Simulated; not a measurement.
BSiNH₈: several calculations on one system

### Relaxation

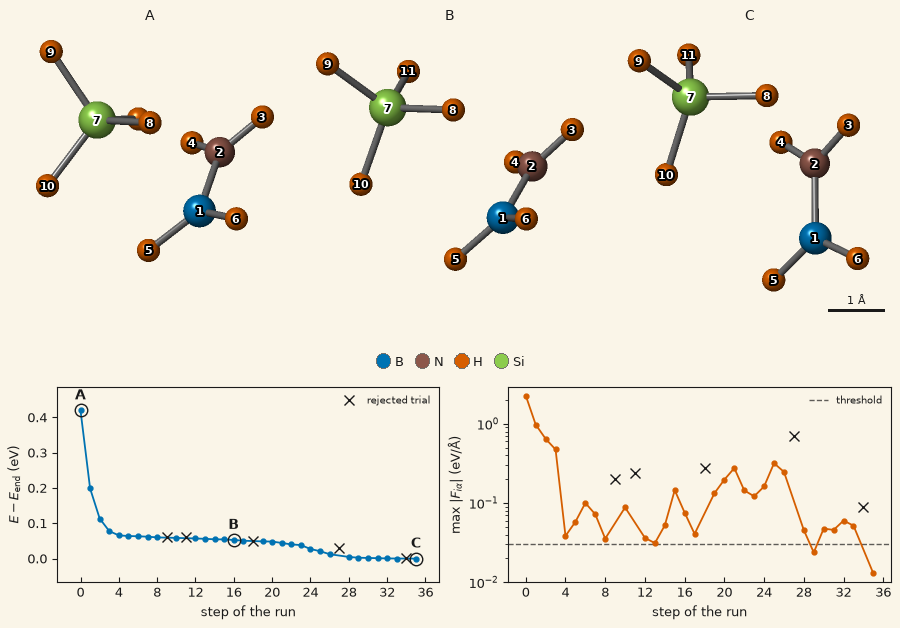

Frames of a relaxation of BSiNH8, marked on the history of the run. Style: ball-and-stick. Shown from a free direction.

The run was meant to prepare an end point of a later path (reaction) calculation, from a guessed geometry; whether the relaxed structure still is that end point isn't judged here.

These are results of an electronic-structure code, RKS B3LYP-D4/6-31G*, not measurements.

The input:
```yaml
crystal:
  periodic: [false, false, false]
  atoms:
    - { symbol: B, position_ang: [0.068236, -0.246946, 0.304244] }
    - { symbol: "N", position_ang: [0.073556, -0.794146, 1.663853] }
    - { symbol: H, position_ang: [-0.76839, -1.045036, 2.16111] }
    - { symbol: H, position_ang: [0.920525, -0.945454, 2.19357] }
    - { symbol: H, position_ang: [1.115912, 0.011231, -0.207314] }
    - { symbol: H, position_ang: [-0.980985, -0.1242, -0.254172] }
    - { symbol: Si, position_ang: [-0.373729, 2.812093, 0.957899] }
    - { symbol: H, position_ang: [-1.754911, 2.862491, 0.411237] }
    - { symbol: H, position_ang: [-0.245124, 3.842202, 2.028714] }
    - { symbol: H, position_ang: [0.593523, 3.125061, -0.126335] }
    - { symbol: H, position_ang: [-0.107514, 1.475704, 1.514095] }
basis:
  gaussian: { orbitals: "6-31G*" }
hamiltonian:
  xc: b3lyp
  dispersion: d4
relax:
  f_tol: 0.03
  max_steps: 50
```

Launched with:
```bash
dft run input.yaml --threads 1 --pin off --max-ram 2048MiB --backend cpu --events-out ev --progress --plain --runs-dir out
```

> What happens along the run?

After 30 accepted moves (35 points after the start) the energy has fallen by 0.420 eV. Largest force component: 2.3 eV/Å at the start, 0.013 eV/Å at the end. The line search rejected the trial steps at points 9, 11, 18, 27, 34 of the run, counted from 0. The forces were under the threshold at step 29 (counted from 0), but the run went on from there. The largest move after the best rigid fit is that of H11, 1.47 Å. By element the largest moves are H 1.47 Å, B 0.60 Å, N 0.46 Å, Si 0.45 Å. Near-neighbour distances that change, for instance: B1–N2 1.466 → 1.394 Å, Si7–H11 1.472 → 1.487 Å. The run took 93 s on 1 thread of Arm Neoverse V1 (shared host), peak memory 0.14 GiB. From step 0 to 16: H11 moves most (1.03 Å), energy −0.367 eV. From step 16 to 35: H4 moves most (1.12 Å), energy −0.053 eV.

| step | E − E(0), eV | largest force component, eV/Å | note |
| --- | --- | --- | --- |
| 0 | 0.0000 | 2.2693 |  |
| 1 | -0.2209 | 0.9782 |  |
| 2 | -0.3061 | 0.6466 |  |
| 3 | -0.3418 | 0.4744 |  |
| 4 | -0.3539 | 0.0384 |  |
| 5 | -0.3556 | 0.0579 |  |
| 6 | -0.3564 | 0.1003 |  |
| 7 | -0.3576 | 0.0721 |  |
| 8 | -0.3596 | 0.0355 |  |
| 9 | -0.3591 | 0.2031 | rejected |
| 10 | -0.3610 | 0.0880 |  |
| 11 | -0.3595 | 0.2376 | rejected |
| 13 | -0.3636 | 0.0312 |  |
| 14 | -0.3650 | 0.0522 |  |
| 15 | -0.3653 | 0.1454 |  |
| 17 | -0.3690 | 0.0408 |  |
| 18 | -0.3685 | 0.2734 | rejected |
| 19 | -0.3709 | 0.1331 |  |
| 21 | -0.3753 | 0.2762 |  |
| 22 | -0.3795 | 0.1444 |  |
| 23 | -0.3813 | 0.1216 |  |
| 24 | -0.3924 | 0.1620 |  |
| 26 | -0.4071 | 0.2474 |  |
| 27 | -0.3904 | 0.7071 | rejected |
| 28 | -0.4149 | 0.0455 |  |
| 30 | -0.4178 | 0.0476 |  |
| 31 | -0.4184 | 0.0458 |  |
| 32 | -0.4192 | 0.0600 |  |
| 34 | -0.4193 | 0.0886 | rejected |
| 35 | -0.4197 | 0.0129 |  |

### Relaxation

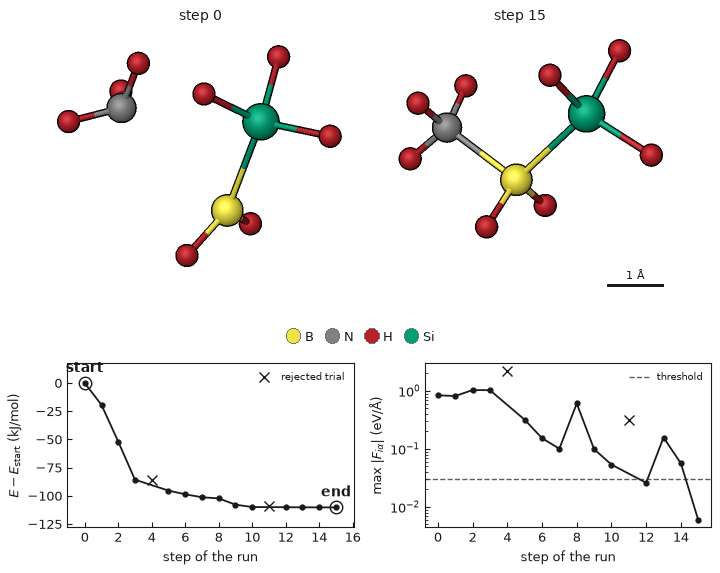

First and last geometry of a relaxation of BSiNH$_{8}$, with the history of the run. The picture is a ball-and-stick view, seen at a tilt.

The run was meant to prepare an end point of a later path (reaction) calculation, from a guessed geometry; whether the relaxed structure still is that end point isn't judged here.

Computed with an electronic-structure code, RKS B3LYP-D4/6-31G*. Set-up: no spin polarisation; force threshold 0.03 eV/Å; at most 50 steps.

Read the history and describe the run.

Answer. It converged. An H atom moves most after the best rigid fit: 1.10 Å. Largest moves by element: H 1.10 Å, B 0.77 Å, N 0.37 Å, Si 0.18 Å. Near-neighbour distances that change, for instance: B–N 2.729 → 1.659 Å, B–Si 1.970 → 2.030 Å, H–N 1.036 → 1.021 Å, B–H 1.196 → 1.209 Å. New bonds form, among them: B–N (2.73 → 1.66 Å). Bond angles that change, for instance: H–B–Si 121.2° → 112.6°, H–B–H 117.4° → 112.7°, H–Si–H 105.7° → 103.5°. Over 13 accepted moves (15 points after the start) the energy falls by 110.2 kJ/mol. Largest force component: 0.84 eV/Å at the start, 0.006 eV/Å at the end. The line search rejected the trial steps at points 4, 11 of the run, counted from 0. The forces were under the threshold at step 12 (counted from 0), but the run went on from there.

| step | E − E(0), kJ/mol | largest force component, eV/Å | note |
| --- | --- | --- | --- |
| 0 | 0.00 | 0.8397 |  |
| 1 | -19.33 | 0.8175 |  |
| 2 | -51.93 | 1.0338 |  |
| 3 | -85.66 | 1.0298 |  |
| 4 | -85.48 | 2.2360 | rejected |
| 5 | -95.28 | 0.3187 |  |
| 6 | -98.61 | 0.1531 |  |
| 7 | -101.18 | 0.1009 |  |
| 8 | -102.21 | 0.6070 |  |
| 9 | -107.76 | 0.0990 |  |
| 10 | -109.87 | 0.0537 |  |
| 11 | -109.23 | 0.3133 | rejected |
| 12 | -110.02 | 0.0261 |  |
| 13 | -110.13 | 0.1571 |  |
| 14 | -110.14 | 0.0565 |  |
| 15 | -110.21 | 0.0060 |  |

Limits of the set-up: the start holds two separate molecules, 2.4 Å apart at their closest, whose relative position is a soft coordinate.

### Path

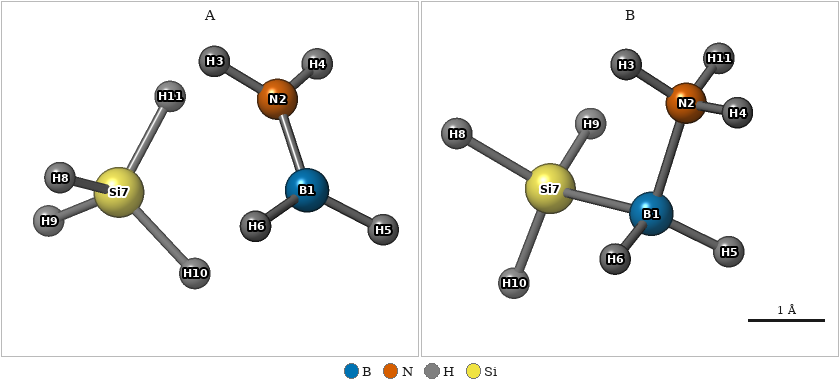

The two relaxed end points of a path for BSiNH8, made up at the start of BNH4 and SiH4. A ball-and-stick model, seen from a free direction.

These are results of an electronic-structure code, RKS B3LYP-D4/6-31G*, not measurements.

Set-up: 5 movable images; climbing image; force threshold 0.05 eV/Å; iteration limit 60.

Start:
```xyz
11

B     0.1903   -0.7221   -0.0325
N    -0.0713   -0.5314    1.3238
H    -1.0056   -0.4818    1.7086
H     0.6527   -0.4410    2.0246
H     1.3276   -0.7763   -0.4004
H    -0.7311   -0.8271   -0.7893
Si   -0.3623    2.9440    1.3569
H    -1.6855    2.3415    1.0533
H    -0.5268    4.4139    1.5207
H     0.5912    2.6745    0.2527
H     0.1620    2.3788    2.6285
```

End:
```xyz
11

B     0.2203    0.4891    0.4090
N    -0.0425   -0.1528    1.9155
H    -1.0340   -0.1465    2.1601
H     0.2792   -1.1212    1.9585
H     1.4152    0.4068    0.2413
H    -0.4063   -0.2201   -0.3441
Si   -0.4376    2.4098    0.4072
H    -1.9010    2.5538    0.7283
H     0.2349    3.2819    1.4334
H    -0.2415    3.1027   -0.9015
H     0.4543    0.3693    2.6392
```

What barrier does the band find between them, and by what path?

The energy climbs by 51.7 kcal/mol to image 4 and then falls by 43.2 kcal/mol, so the end point sits at +8.5 kcal/mol. Breaking: Si7–H11 (1.49 → 1.84 at the top → 3.15 Å). Forming: B1–Si7 (3.96 → 2.25 at the top → 2.03 Å), N2–H11 (3.20 → 1.36 at the top → 1.02 Å). The band is converged.

Energies of the converged images:

```csv
image,path (Å),E (kcal/mol)
0,0.00,0.0
1,1.67,0.0
2,3.35,1.0
3,5.02,3.1
4,6.69,51.7
5,9.35,9.4
6,12.01,8.5
```

The geometry at the top of the path:

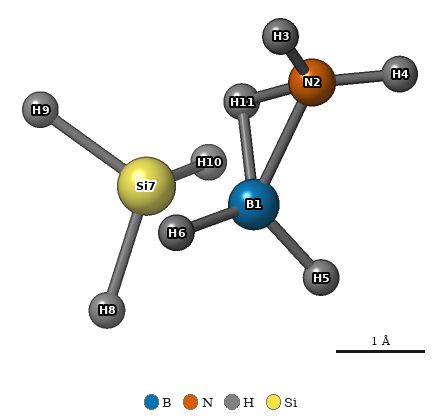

Limits of the set-up: the start holds two separate molecules, 2.9 Å apart at their closest, whose relative position is a soft coordinate.

Cost: 9.1 min on 1 thread of Arm Neoverse V1, on a shared host, peak memory 0.13 GiB.
